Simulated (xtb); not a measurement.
**Energy and gradient calculation, with input and output: B6H4F2 (charge −1)**

- system: B6H4F2, charge −1, multiplicity 2
- method: GFN0-xTB (xtb 6.7.1)

The geometry is that of the parent species in another charge or spin state. The geometry comes from this level: GFN2-xTB.

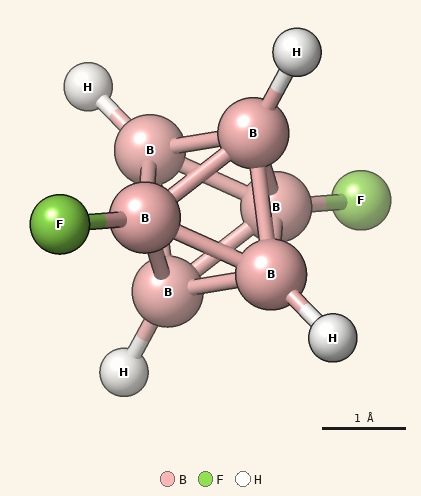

Figure 1. The input geometry (ball-and-stick view, seen at a tilt).

### Key numbers

- outcome: converged
- electrons treated: 37
- total energy: −18.925366 hartree
- dispersion energy: −0.003925 hartree
- basis functions: 40
- largest force: 3.767 eV/Å
- hardware: 1 thread of Intel Xeon (Granite Rapids), 192 GiB of memory available, shared host
- peak memory: 0.067 GiB

### Input file (input.xyz)
```
12

B      0.315830     0.945800    -0.618830
B     -1.134270     0.440120     0.093340
B      0.307610     0.572690     1.032690
B     -0.315330    -0.945670     0.619270
B     -0.307720    -0.573470    -1.031690
B      1.134420    -0.439730    -0.094240
F      0.723720     2.168820    -1.419860
H     -2.292050     0.889080     0.189540
H      0.621520     1.157720     2.085950
F     -0.723410    -2.168520     1.419910
H     -0.621580    -1.157910    -2.085640
H      2.291260    -0.888920    -0.190450
```

Launch command:
```bash
xtb --grad -c -1 --uhf 1 --json --gfn 0 -- input.xyz > input.out
```

### What the program printed
```
* xtb version 6.7.1
   ID    Z sym.   atoms
    1    5 B      1-6
    2    9 F      7, 10
    3    1 H      8, 9, 11, 12

           -------------------------------------------------
          |                Calculation Setup                |
           -------------------------------------------------

          program call               : xtb --grad -c -1 --uhf 1 --json --gfn 0 -- input.xyz
          coordinate file            : input.xyz
          omp threads                :                     1

           -------------------------------------------------
          |                 G F N 0 - x T B                 |
           -------------------------------------------------

      * Hamiltonian:
        H0-scaling (s, p, d)           2.000000    2.486800    2.270000
        zeta-weighting                 1.000000
      * Dispersion:
        s8                             2.850000
        a1                             0.800000
        a2                             4.600000
        s9                             0.000000
      * Repulsion:
        kExp                           1.500000
        rExp                           1.000000
      * Coulomb:
        alpha                          0.000000
        third order                    atomic
        anisotropic                    false
      * Polar bond correction:
        rad-shift                      0.053700
        strength                      -0.012900
        en-exp                         3.484700
        en-scale                       0.509700

          ...................................................
          :                      SETUP                      :
          :.................................................:
          :  # basis functions                  40          :
          :  # atomic orbitals                  40          :
          :  # shells                           24          :
          :  # electrons                        37          :
          :  electronic temp.          300.0000000     K    :
          :  accuracy                    1.0000000          :
          :  -> integral cutoff          0.2500000E+02      :
          :  -> integral neglect         0.1000000E-07      :
          ...................................................
  Checking positiv definite overlap ...  done.

         #    Occupation            Energy/Eh            Energy/eV
      -------------------------------------------------------------
         1        2.0000           -0.7948076             -21.6278
       ...           ...                  ...                  ...
        13        2.0000           -0.4451430             -12.1130
        14        2.0000           -0.4154759             -11.3057
        15        2.0000           -0.4039331             -10.9916
        16        2.0000           -0.4038985             -10.9906
        17        1.8169           -0.3593268              -9.7778
        18        1.5933           -0.3582648              -9.7489
        19        1.5898           -0.3582510              -9.7485 (HOMO)
        20                         -0.1518960              -4.1333 (LUMO)
        21                         -0.1396345              -3.7996
        22                         -0.1395732              -3.7980
        23                         -0.1304762              -3.5504
        24                         -0.1206996              -3.2844
       ...                                ...                  ...
        40                          0.4650351              12.6542
      -------------------------------------------------------------
                  HL-Gap            0.2063550 Eh            5.6152 eV
             Fermi-level            0.0000000 Eh            0.0000 eV

 EHT (total)                   0 d,  0 h,  0 min,  0.002 sec
 EHT setup                      ...        0 min,  0.000 sec (  7.123%)
 Coordination number            ...        0 min,  0.000 sec (  1.240%)
 EEQ model density              ...        0 min,  0.000 sec (  1.319%)
 D4 Dispersion                  ...        0 min,  0.000 sec (  4.228%)
 Integral evaluation            ...        0 min,  0.001 sec ( 27.625%)
 Cholesky factorization         ...        0 min,  0.000 sec (  1.457%)
 Zeroth order Hamiltonian       ...        0 min,  0.000 sec ( 11.223%)
 Gradient calculation           ...        0 min,  0.001 sec ( 42.007%)

         :::::::::::::::::::::::::::::::::::::::::::::::::::::
         ::                     SUMMARY                     ::
         :::::::::::::::::::::::::::::::::::::::::::::::::::::
         :: total energy             -18.925365558721 Eh    ::
         :: gradient norm              0.150368522110 Eh/a0 ::
         :: HOMO-LUMO gap              5.615205367296 eV    ::
         ::.................................................::
         :: H0 energy                -17.830477391261 Eh    ::
         :: repulsion energy           0.159481796822 Eh    ::
         :: electrostat energy        -1.227071909089 Eh    ::
         :: -> Gsolv                   0.000000000000 Eh    ::
         ::    -> Gsasa                0.000000000000 Eh    ::
         ::    -> Gshift               0.000000000000 Eh    ::
         :: dispersion energy         -0.003925391549 Eh    ::
         :: short-range corr.         -0.023372663644 Eh    ::
         :: add. restraining           0.000000000000 Eh    ::
         :: total charge              -1.000000000000 e     ::
         :::::::::::::::::::::::::::::::::::::::::::::::::::::

           -------------------------------------------------
          |                Property Printout                |
           -------------------------------------------------

    * Orbital Energies and Occupations

         #    Occupation            Energy/Eh            Energy/eV
      -------------------------------------------------------------
         1        2.0000           -0.7948076             -21.6278
       ...           ...                  ...                  ...
         7        2.0000           -0.4867306             -13.2446
         8        2.0000           -0.4623870             -12.5822
         9        2.0000           -0.4588068             -12.4848
        10        2.0000           -0.4454420             -12.1211
        11        2.0000           -0.4454403             -12.1210
        12        2.0000           -0.4451433             -12.1130
        13        2.0000           -0.4451430             -12.1130
        14        2.0000           -0.4154759             -11.3057
        15        2.0000           -0.4039331             -10.9916
        16        2.0000           -0.4038985             -10.9906
        17        1.8169           -0.3593268              -9.7778
        18        1.5933           -0.3582648              -9.7489
        19        1.5898           -0.3582510              -9.7485 (HOMO)
        20                         -0.1518960              -4.1333 (LUMO)
        21                         -0.1396345              -3.7996
        22                         -0.1395732              -3.7980
        23                         -0.1304762              -3.5504
        24                         -0.1206996              -3.2844
        25                         -0.1005829              -2.7370
        26                         -0.1005796              -2.7369
        27                         -0.0868234              -2.3626
        28                         -0.0680141              -1.8508
        29                         -0.0360233              -0.9802
        30                          0.0166310               0.4526
       ...                                ...                  ...
        40                          0.4650351              12.6542
      -------------------------------------------------------------
                  HL-Gap            0.2063550 Eh            5.6152 eV
             Fermi-level            0.0000000 Eh            0.0000 eV

     #   Z          covCN         q      C6AA      α(0)
     1   5 B        4.571    -0.019    34.025     9.304
     2   5 B        4.691    -0.133    37.320     9.744
     3   5 B        4.691    -0.133    37.322     9.744
     4   5 B        4.572    -0.019    34.024     9.303
     5   5 B        4.692    -0.133    37.321     9.744
     6   5 B        4.692    -0.133    37.324     9.744
     7   9 F        0.708    -0.263    11.969     3.986
     8   1 H        0.896     0.024     2.687     2.565
     9   1 H        0.896     0.024     2.686     2.564
    10   9 F        0.708    -0.263    11.969     3.986
    11   1 H        0.896     0.024     2.686     2.565
    12   1 H        0.896     0.024     2.685     2.564

 Mol. C6AA /au·bohr⁶  :       2427.601738
 Mol. C8AA /au·bohr⁸  :      77274.693729
 Mol. α(0) /au        :         75.813373

Wiberg/Mayer (AO) data.
largest (>0.10) Wiberg bond orders for each atom

 ---------------------------------------------------------------------------
     #   Z sym  total        # sym  WBO       # sym  WBO       # sym  WBO
 ---------------------------------------------------------------------------
     1   5 B    3.181 --     7 F    0.654     6 B    0.615     2 B    0.615
                             3 B    0.615     5 B    0.614
     2   5 B    3.419 --     8 H    0.850     5 B    0.621     3 B    0.620
                             1 B    0.615     4 B    0.614
     3   5 B    3.420 --     9 H    0.850     6 B    0.621     2 B    0.620
                             4 B    0.616     1 B    0.615
     4   5 B    3.181 --    10 F    0.654     3 B    0.616     5 B    0.616
                             6 B    0.614     2 B    0.614
     5   5 B    3.420 --    11 H    0.850     2 B    0.621     6 B    0.621
                             4 B    0.616     1 B    0.614
     6   5 B    3.419 --    12 H    0.850     5 B    0.621     3 B    0.621
                             1 B    0.615     4 B    0.614
     7   9 F    0.691 --     1 B    0.654
     8   1 H    0.859 --     2 B    0.850
     9   1 H    0.859 --     3 B    0.850
    10   9 F    0.691 --     4 B    0.654
    11   1 H    0.859 --     5 B    0.850
    12   1 H    0.859 --     6 B    0.850
 ---------------------------------------------------------------------------

Topologies differ in total number of bonds
Writing topology from bond orders to xtbtopo.mol

 dipole moment from electron density (au)
     X       Y       Z
   0.0015  -0.0007   0.0017  total (Debye):    0.006

           -------------------------------------------------
          | TOTAL ENERGY              -18.925365558721 Eh   |
          | GRADIENT NORM               0.150368522110 Eh/α |
          | HOMO-LUMO GAP               5.615205367296 eV   |
           -------------------------------------------------

------------------------------------------------------------------------
------------------------------------------------------------------------
 total:
 *  cpu-time:     0 d,  0 h,  0 min,  0.009 sec
 * ratio c/w:     1.000 speedup
 SCF:
 *  cpu-time:     0 d,  0 h,  0 min,  0.002 sec
 * ratio c/w:     0.999 speedup
```

### Standard error
```
normal termination of xtb
```
